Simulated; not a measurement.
# CH2OSi (SMILES C1O[Si]1): what the fields show

```xyz
5

C    -0.2720    0.4718    0.1396
O     1.0631    0.1816   -0.4204
Si   -0.0687   -0.4075   -1.5122
H    -0.4577   -0.0654    1.0708
H    -0.4678    1.5424    0.2136
```

Geometry: B3LYP/6-31G*.

Computed with isolated molecule in a Gaussian basis; Kohn-Sham density functional theory, functional PBE0.

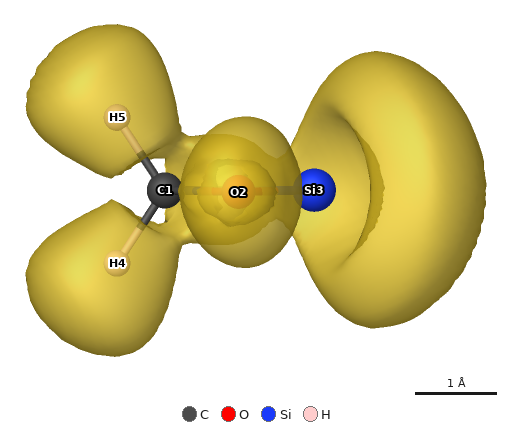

Figure 1. Isosurface of the ELF at 0.75 (yellow), seen across its widest extent. Only the valence region is drawn (cores and ρ < 0.01 e/Å³ removed).

What do the ELF domains correspond to?

Answer. At this value the surface marks out one region on O in which the atom's valence shell and bonds are merged and one joined region spread over several atoms (H, Si), in which their bonds and any lone pairs are merged. Profiles from the grid: C–O (1.48 Å): the ELF peaks at about 0.80 between the atoms; a shared but strongly polarised pair. Si–O (1.68 Å): the ELF peaks at about 0.85 between the atoms (a polar covalent bond).

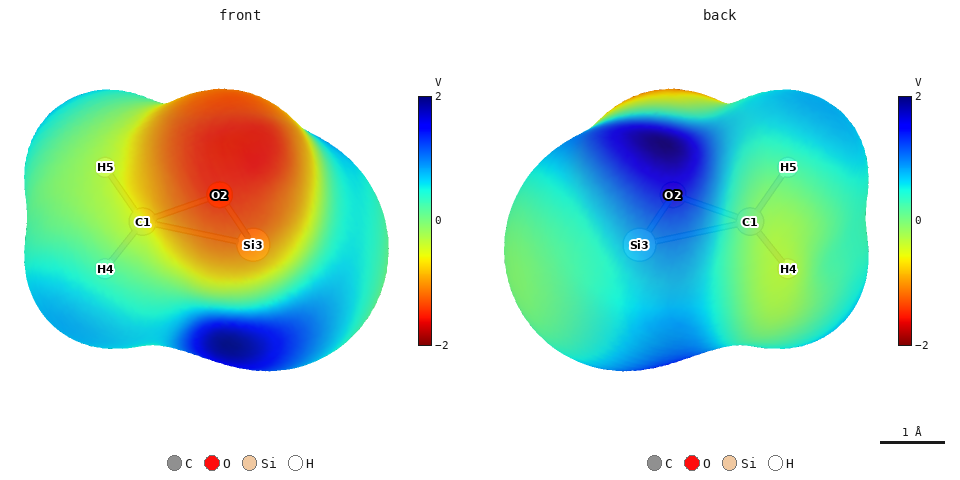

Figure 2. The molecular electrostatic potential painted on the density surface at 0.002 e/bohr³, seen from the front and from behind; red is negative and blue positive.

Where is the surface potential most negative and most positive?

Answer. The most negative region (about −1.5 V) lies over O2, the most positive (about +1.9 V) over Si3. O2 is a likely acceptor of a hydrogen bond.

How polar is the molecule by this calculation?

Answer. Its dipole moment is 1.48 D.

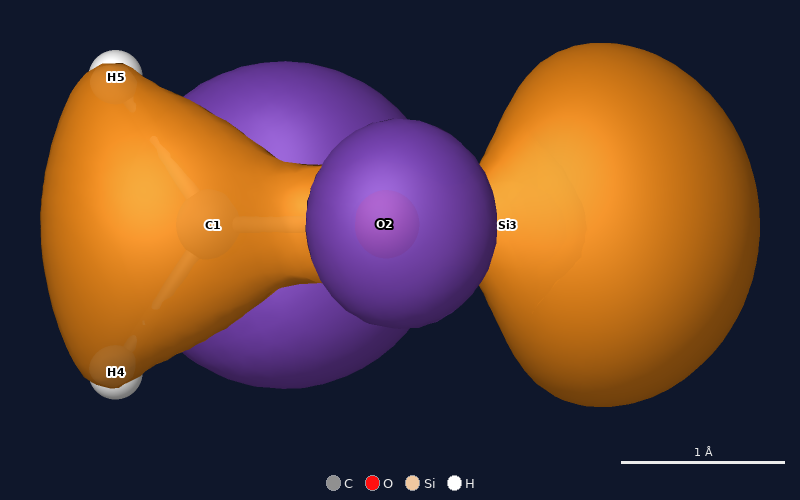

Figure 3. The HOMO at ±0.15 Å⁻³ᐟ² (orange and purple are the two phases), seen across its widest extent.

What is the character of this orbital?

Answer. It lies mainly on Si3 (about 45 %), C1 (about 35 %) and O2 (about 15 %). Its energy is −7.02 eV.

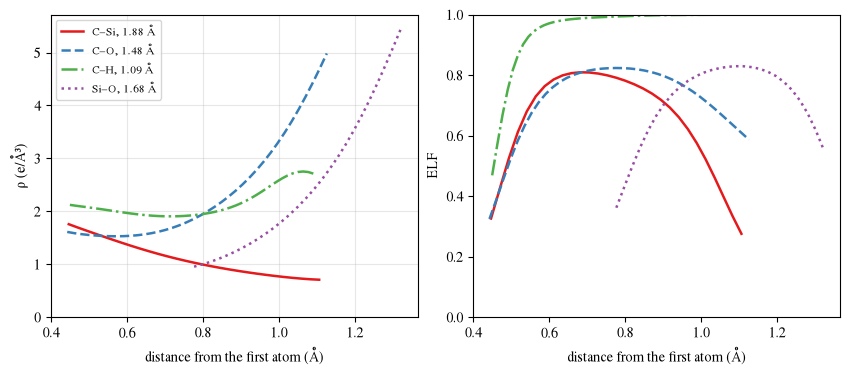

Figure 4. Electron density and ELF along straight lines between neighbouring atoms. The curves leave out the atomic cores.

What kind of bonding do the profiles show?

Answer. C–Si (1.88 Å): ρ at the midpoint is about 0.82 e/Å³; the ELF peaks at about 0.80 between the atoms: a shared electron pair.
C–O (1.48 Å): the density is about 1.7 e/Å³ at the midpoint, with its minimum of 1.5 e/Å³ about 0.6 Å from C; the ELF peaks at about 0.80 between the atoms: a polar covalent bond.
C–H (1.09 Å): ρ at the midpoint is about 2 e/Å³; the ELF climbs to about 1 towards the hydrogen, as it does in any bond to H: a covalent bond by its length.
Si–O (1.68 Å): ρ at the midpoint is about 1.1 e/Å³; the ELF peaks at about 0.85 between the atoms (a shared but strongly polarised pair).

Timing: the run behind this (5 atoms in its input) took 3.6 s of wall time on one thread of Arm Neoverse V2. Launch command: `dft run input.yaml --threads 1 --pin off --max-ram 2610MiB --events-out events.jsonl --progress --plain --runs-dir runs`. The host was shared with other jobs. The program was a development build.
